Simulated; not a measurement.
# ThIr5: single-point calculation

ThIr5 (P6/mmm, 6 atoms in the cell), computed with DFT PBE, scalar-relativistic, plane waves, PAW, no spin polarisation.

Figures and captions count atoms from 1; the log counts them from 0 in places.

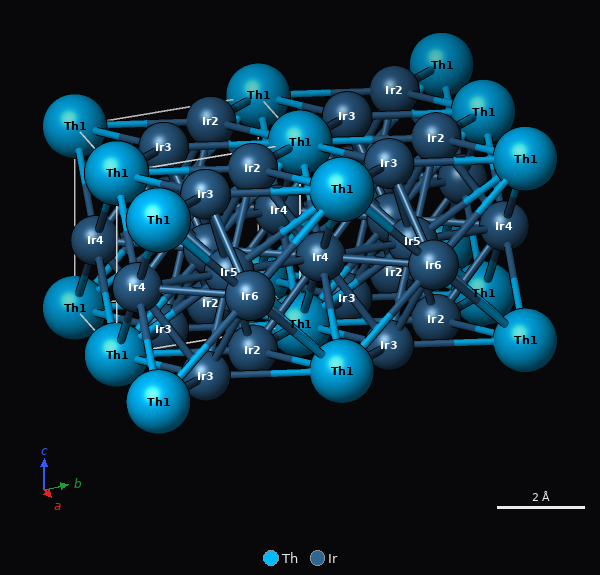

*The structure as given in the input (ball-and-stick view of the cell of the calculation, repeated 2 × 2 × 1, seen slightly off an axis; atoms are numbered from 1 in the order of the input).*

The input
```yaml
crystal:
  lattice:
    - [5.5323865618, 0.0, 0.0]
    - [-2.766193281, 4.7911873061, 0.0]
    - [0.0, 0.0, 4.2815861218]
  atoms:
    - { symbol: Th, position: [0.0, 0.0, 0.0] }
    - { symbol: Ir, position: [0.3333333333, 0.6666666667, 0.0] }
    - { symbol: Ir, position: [0.6666666667, 0.3333333333, 0.0] }
    - { symbol: Ir, position: [0.5, 0.0, 0.5] }
    - { symbol: Ir, position: [0.5, 0.5, 0.5] }
    - { symbol: Ir, position: [0.0, 0.5, 0.5] }
basis:
  ecutwfc: 420
  ecutrho_ratio: 4
kpoints:
  mp_grid: { grid: [4, 4, 4] }
hamiltonian:
  xc: pbe
scf:
  occupations: { method: gaussian, width: 0.05 }
output:
  forces: true
  stress: true
  eigenvalues: true
```

Run on 4 threads of AMD EPYC (Zen 3), 32 GiB of memory available, shared host.

Launched with:
```bash
dft run input.yaml --threads 4 --pin off --max-ram 8192MiB --backend cpu --events-out ev --progress --plain --runs-dir out
```

The program's output
```
Engine: dft, x86_64-unknown-linux-gnu
Pseudopotentials: kind: paw
Pseudopotential: Th, paw, valence charge 12, recommended cutoff 420 eV (normal), Th.paw
Pseudopotential: Ir, paw, valence charge 17, recommended cutoff 420 eV (normal), Ir.paw
Functional definition: PBE
  parameter kappa = 0.804
  parameter beta = 0.06672455060314922
  exchange = pbe_x(kappa = kappa, mu = beta*pi^2/3)
  correlation = pbe_c(beta = beta)
Crystal: 6 atoms, lattice volume = 113.491 Å³
Basis set: ecut = 420 eV, 2235 PW (Γ), exchange–correlation on 80×80×60 points (8 copies of the dense FFT grid, shifted against one another)
Bands: 59, of which v1, the nominal top of the filled ones, is band 49 counted from 1 (48 counted from 0)
Symmetry: 24 space group operations
Space group: P6/mmm (ITA 191), of the structure as read, at distance tolerance 4.8e-5 Å
k-points: 12 of 64
Non-local potential: Th, projectors of the file, l = 0: 3, l = 1: 2, l = 2: 2, l = 3: 3
Non-local potential: Ir, projectors of the file, l = 0: 3, l = 1: 2, l = 2: 2, l = 3: 1
PAW form: soft (Blöchl's): semilocal exchange-correlation on the pseudo side does not see the compensation charge
PAW one-centre angular grid: Th, 590 points (default); XC on 64 Gauss nodes
PAW one-centre angular grid: Ir, 590 points (default); XC on 64 Gauss nodes
Initial density: superposition of atomic densities (neutral atoms: chi_scale 0, normalization atom), corrected by the library's trained network
Initial wavefunctions: pseudopotential atomic-orbital guess
Functional: x = pbe(κ = 0.804, μ = 0.2195149727645171), c = pbe(β = 0.06672455060314922)
SCF iter   1: F=—  HF=-72912.338284 eV  |F-HF|=—  |Δ(HF+E_count)|=         —  Δρ=7.86e-3  dr2=9.48e-2  ethr=1.77e-3  ⟨swp⟩=4.0  Hψ=2240  notcnv=0
preconditioner: auto → Kerker (q_TF=auto, 2.658 Å⁻¹)  [metal: Δε(μ)=0.042 eV  Ē_g=6.473 eV  σ=0.050 eV  W_gap=0.39  n_scr=32 (ndim 8)  ℏωp=25.8 eV  f_vac=0.000  D(μ)=5.08/eV (n_scr^D=44)]
SCF iter   2: F=—  HF=-72912.335686 eV  |F-HF|=—  |Δ(HF+E_count)|=   2.60e-3  Δρ=4.00e-3  dr2=2.33e-2  ethr=9.78e-5  ⟨swp⟩=1.3  Hψ=820  notcnv=0  defer=12
preconditioner: auto → Resta (q_TF=auto, 2.658 Å⁻¹)  ε∞=16.9  [insulator: Δε(μ)=0.083 eV  Ē_g=6.483 eV  σ=0.050 eV  W_gap=0.53  n_scr=32 (ndim 8)  ℏωp=25.8 eV  f_vac=0.000  D(μ)=5.63/eV (n_scr^D=46)  ε∞_Penn≈16.9]
SCF iter   3: F=—  HF=-72912.335401 eV  |F-HF|=—  |Δ(HF+E_count)|=   2.85e-4  Δρ=5.11e-4  dr2=2.54e-4  ethr=2.40e-5  ⟨swp⟩=2.0  Hψ=871  notcnv=0  defer=4
automatic band count: iteration 3 solves 57 bands in place of 59: the levels show a gap, and the empty bands left out lie too high to hold charge; the band table lists the bands solved (type scf.n_extra_bands for more)
SCF iter   4: F=—  HF=-72912.335410 eV  |F-HF|=—  |Δ(HF+E_count)|=   8.93e-6  Δρ=8.57e-5  dr2=1.18e-5  ethr=2.62e-7  ⟨swp⟩=2.0  Hψ=973  notcnv=0  defer=4
SCF iter   5: F=—  HF=-72912.335368 eV  |F-HF|=—  |Δ(HF+E_count)|=   4.23e-5  Δρ=2.98e-5  dr2=9.92e-7  ethr=1.21e-8  ⟨swp⟩=2.0  Hψ=916  notcnv=0  defer=8
SCF iter   6: F=-72912.335368 eV  HF=-72912.335368 eV  |F-HF|=6.40e-10  |Δ(HF+E_count)|=   1.39e-7  Δρ=6.45e-6  dr2=4.10e-8  ethr=1.03e-10  ⟨swp⟩=9.2  Hψ=3036  notcnv=0
SCF 1 converged in 6 iterations: F = -72912.335368 eV  dr2 = 4.10e-8
  greatest PAW one-centre occupation: 1.000 electrons in one spin orbital (limit 2), on the Ir atom at site 5 (counted from 0), in its partial waves of l = 0
SCF converged after 6 iterations
Free energy (F): -72912.335368 eV
Harris-Foulkes:  -72912.335368 eV  (|F-HF|=6.40e-10)
Internal energy: -72912.327570 eV  (E = F + TS)
E sigma→0 (E₀):  -72912.331469 eV
Entropy (-TS):   -0.007797 eV (-1.300 meV/atom)
Fermi energy:    19.683685 eV
--- Per-component energies (eV) ---
  E_band       = -809.492331
  E_kinetic    = 3326.202382
  E_local      = -8494.335328  (includes V_loc(G=0)·N_el)
  E_nonlocal   = 524.029929
  E_hartree    = 3355.638353
  E_xc         = -1723.025270
  E_vxc        = -1670.186713  (∫ρ·V_xc dr)
  E_paw        = -58165.697959  (= ΣΔE_a)
  E_vpaw       = -1206.476805  (= ΣTr[D̂ρ^β])
  E_aug_tail   = 0.000291  (compensation charges beyond the density's cutoff)
  E_ewald      = -11735.139969
  E_smearing   = -0.007797  (= −TS)
  E_closure    = -0.000000  (closes the sum)
  Σ components = -72912.335368   (vs F -72912.335368, Δ=0.00e0)
--- Forces (eV/Å), atoms counted from 1 ---
  atom   1  Th     0.00000000    -0.00000000     0.00000000
  atom   2  Ir     0.00000000    -0.00000000     0.00000000
  atom   3  Ir    -0.00000000     0.00000000     0.00000000
  atom   4  Ir     0.00000000     0.00000000     0.00000000
  atom   5  Ir     0.00000000    -0.00000000     0.00000000
  atom   6  Ir     0.00000000    -0.00000000     0.00000000
  max |Σ_I F_I| component: 2.78e-17 eV/Å
--- Stress (GPa, compression-positive) ---
      -15.219467       0.000000      -0.000000
        0.000000     -15.219467      -0.000000
       -0.000000      -0.000000      -1.643702
  P = ⅓ Tr σ = -10.6942 GPa (-106.942 kbar)
--- Band table (eV; the first three rows and the last of 12) ---
  k-point 0: bands = ["-72.4817", "-72.4534", "-72.4534", "-72.0894", "-72.0893", "-29.7307", "-29.6689", "-29.4236", "-29.4236", "-29.3423", "-29.3423", "-29.2057", "-29.1239", "-29.1239", "-29.0225", "-28.9251", "-28.8926", "-28.8926", "-28.8137", "-28.8137", "-19.5825", "2.4971", "2.4971", "2.5782", "10.6118", "13.2142", "14.5962", "14.5962", "14.8402", "14.8402", "15.0957", "15.1160", "15.2457", "15.2457", "15.9320", "16.7640", "16.7640", "17.7901", "17.7901", "17.8871", "17.8871", "18.4420", "18.6628", "18.6628", "18.8134", "19.4263", "19.4263", "19.8098", "20.9882", "21.2075", "21.2414", "21.2414", "21.7053", "21.7053", "22.1604", "22.2626", "22.3435"]
  k-point 1: bands = ["-72.4803", "-72.4534", "-72.4534", "-72.0908", "-72.0894", "-29.8097", "-29.5712", "-29.4101", "-29.4101", "-29.3904", "-29.3904", "-29.1232", "-29.1232", "-29.1215", "-29.0303", "-29.0225", "-28.8422", "-28.8422", "-28.8291", "-28.8291", "-19.5786", "2.4251", "2.5013", "2.5013", "11.3552", "13.5770", "13.6247", "14.3062", "14.3062", "15.1166", "15.1166", "15.5274", "15.5448", "15.5448", "17.0404", "17.0404", "17.3028", "17.3028", "17.7507", "18.0741", "18.6732", "18.6837", "18.6837", "18.9585", "18.9807", "18.9807", "19.4105", "19.4105", "19.5406", "19.5406", "19.9353", "21.2088", "21.3827", "21.3827", "21.8909", "21.8909", "21.9842"]
  k-point 2: bands = ["-72.4788", "-72.4534", "-72.4534", "-72.0923", "-72.0894", "-29.8728", "-29.4310", "-29.4310", "-29.3958", "-29.3958", "-29.3943", "-29.2147", "-29.1223", "-29.1223", "-29.0531", "-29.0224", "-28.8454", "-28.8454", "-28.7994", "-28.7994", "-19.5747", "2.2799", "2.5054", "2.5054", "12.5358", "12.9652", "13.9326", "13.9326", "13.9826", "15.8127", "16.0042", "16.0042", "16.0337", "16.0337", "16.8856", "16.8856", "16.9051", "17.0606", "17.2445", "17.2445", "17.7868", "17.7868", "18.5459", "18.8414", "18.8414", "19.3498", "19.6240", "19.6240", "19.9598", "19.9598", "20.5458", "20.6136", "20.6137", "21.2101", "21.3429", "21.3429", "22.0650"]
  k-point 11: bands = ["-72.4704", "-72.4619", "-72.4534", "-72.0913", "-72.0904", "-29.7282", "-29.5702", "-29.4317", "-29.4187", "-29.4063", "-29.3444", "-29.1876", "-29.1267", "-29.1184", "-29.0681", "-29.0626", "-28.8414", "-28.8297", "-28.8157", "-28.8029", "-19.5732", "2.3055", "2.4911", "2.5130", "13.5431", "13.5864", "14.1200", "14.4294", "14.5278", "15.0094", "15.5607", "15.6035", "15.6929", "15.9492", "16.3507", "16.4406", "16.8896", "16.8972", "16.9859", "17.1600", "17.7153", "17.9090", "17.9932", "18.3756", "18.8406", "19.0688", "19.1666", "19.1844", "19.3970", "20.2932", "20.6624", "20.7564", "21.1173", "21.6065", "21.9238", "22.1156", "22.2615"]
```

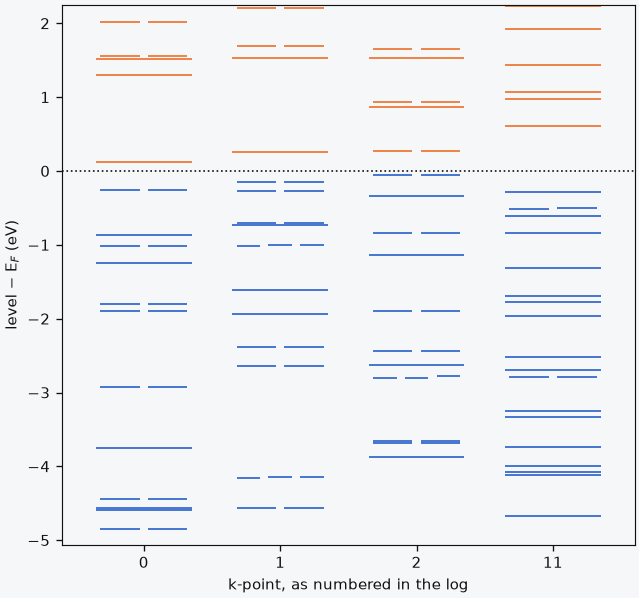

*Kohn–Sham levels near the Fermi level (dotted) at the few k-points that the log prints; levels within 0.02 eV of each other stand side by side.*

The system is metallic on the full mesh.

Summary

- outcome: converged
- space group (tolerance 0.01 Å): P6/mmm (191)
- electrons treated: 97
- free energy: −72912.3354 eV
- Fermi energy: 19.684 eV
- gap on the k-point mesh: none (metallic)
- pressure: −10.69 GPa
- largest force (length of the vector): under 0.001 eV/Å
- wall time: 2.7 s (CPU time 5.8 s)
- peak memory: 0.56 GiB

Remarks

Spin–orbit coupling is left out, which matters for Ir and Th.
